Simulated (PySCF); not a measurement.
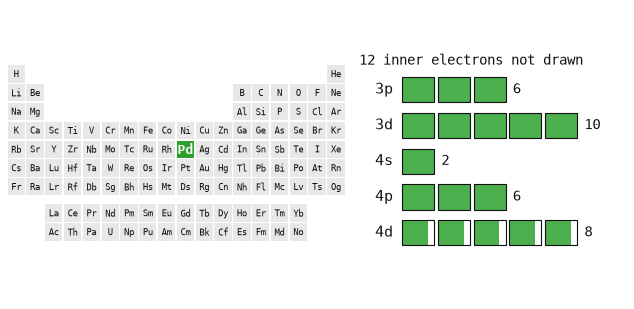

*Left, the place of palladium in the periodic table; right, the outer shells of the nominal configuration: a box for each of the 2l + 1 orbitals, shaded by the share of the shell that is filled, with the electron count at the right.*

**Pd²⁺: atomic calculation**

System: Pd²⁺, configuration 1s2 2s2 2p6 3s2 3p6 3d10 4s2 4p6 4d8, multiplicity 3.
Method: unrestricted r2SCANh, def2-TZVPPD with ECP28, scalar-relativistic core potential (PySCF).

### Input file
```python
from pyscf import gto, scf, dft, mp, cc
mol = gto.M(atom="Pd 0 0 0", charge=2, spin=2, symmetry="D2h",
            basis="def2-TZVPPD",
            ecp="def2-TZVPPD")
mf = dft.UKS(mol, xc="HYB_MGGA_XC_R2SCANH")
mf.irrep_nelec = {'Ag': (3, 1), 'B1g': (1, 1), 'B2g': (1, 1), 'B3g': (1, 1), 'B1u': (1, 1), 'B2u': (1, 1), 'B3u': (1, 1)}
mf.kernel()
```

The script is an equivalent of what the driver set up; the driver started from orbitals of its own, so the log can be shorter than this script's would be, and it computed the properties (radii, ⟨L²⟩, response) afterwards. It held the occupations shell by shell, which the script's counts by irreducible representation don't always enforce.

Hardware: 1 CPU thread, shared host.

### The program's output (extracts)
```
damping factor = 0
level_shift factor = 0
DIIS = <class 'pyscf.scf.diis.CDIIS'>
diis_start_cycle = 1
diis_space = 10
diis_damp = 0
SCF conv_tol = 1e-09
SCF conv_tol_grad = None
number electrons alpha = 9  beta = 7
XC functionals = HYB_MGGA_XC_R2SCANH
    M. Bursch, H. Neugebauer, S. Ehlert, and S. Grimme.,  J. Chem. Phys. 156, 134105 (2022)
cycle= 1 E= -126.870568292013  delta_E= -0.00482  |g|= 0.0155  |ddm|= 0.11
cycle= 2 E= -126.870608835182  delta_E= -4.05e-05  |g|= 0.00897  |ddm|= 0.0118
cycle= 3 E= -126.870629070979  delta_E= -2.02e-05  |g|= 0.00207  |ddm|= 0.00605
cycle= 4 E= -126.870630265852  delta_E= -1.19e-06  |g|= 5.15e-05  |ddm|= 0.00117
cycle= 5 E= -126.870630267491  delta_E= -1.64e-09  |g|= 3.4e-06  |ddm|= 5.65e-05
cycle= 6 E= -126.870630267496  delta_E= -5.23e-12  |g|= 9.46e-08  |ddm|= 3.69e-06
converged SCF energy = -126.870630267496  <S^2> = 2.0016303  2S+1 = 3.0010867
```

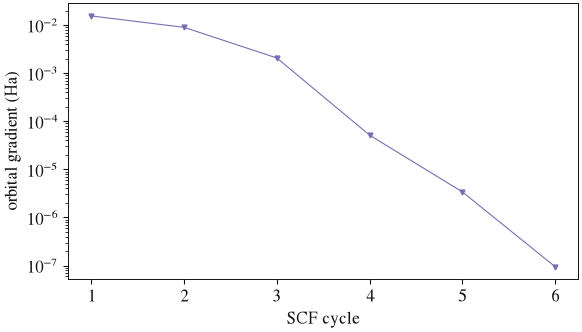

*Convergence: orbital gradient against the SCF cycle.*

The residual falls at every step. It goes from 0.015 to 9.5×10⁻⁸ in 6 steps.

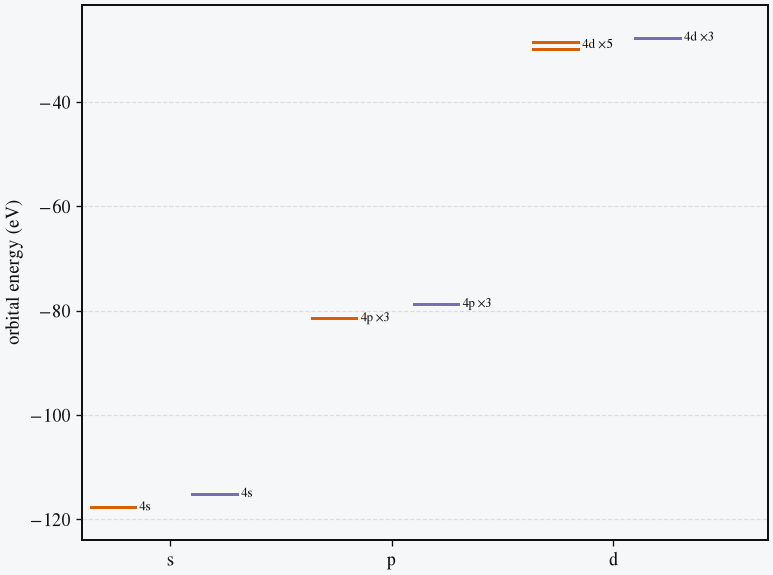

*Orbital energies of the mean field, from the top down to −117.7 eV, by angular momentum, α spin at the left of each column and β at the right; ×n counts the orbitals under one label.*

The highest filled orbital is 4d β at −27.7 eV, the lowest empty one d β at −24.0 eV.

### Results in brief

- outcome: converged
- total energy (valence electrons, under a core potential): −126.870630 hartree
- ⟨S²⟩: 2.002
- ⟨L²⟩: 12.02
- SCF iterations: 6
- CPU time: 1.9 s (integrals apart)
